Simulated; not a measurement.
# Work function of Li(100) under O

PBE in the unnamed code; the work function is that of the covered face.

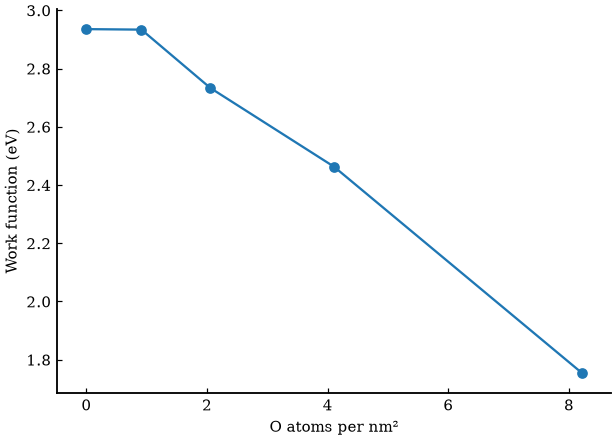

The clean face has 2.94 eV. With O the work function falls to 1.76 eV at 8.2 per nm², the densest layer that was run. O was placed at bridge sites in every run. Whether layers this dense form on the real surface, or with other sites, isn't tested.

```
O per nm²  work function (eV)
     0.00                2.94
     0.91                2.93
     2.05                2.73
     4.11                2.46
     8.21                1.76
```

Values given without a source come from calculations.

Wall times in the study that this comes from, which may hold more runs than are used here (unnamed code, PBE, cutoff 420 eV), all on 4 threads of Intel Xeon 6975P-C (Granite Rapids), shared host:

| run | formula | atoms | k-mesh | wall time |
| --- | --- | --- | --- | --- |
| relaxation of atoms | Li | 5 | 9×9×1 | 2.5 s |
| relaxation of atoms | Li45O | 46 | 3×3×1 | 7.6 min |
| relaxation of atoms and DOS | Li20O | 21 | 5×5×1 | 2.5 min |
| relaxation of atoms and DOS | Li10O | 22 | 5×5×1 | 2.6 min |
| relaxation of atoms | Li5O | 6 | 9×9×1 | 36 s |
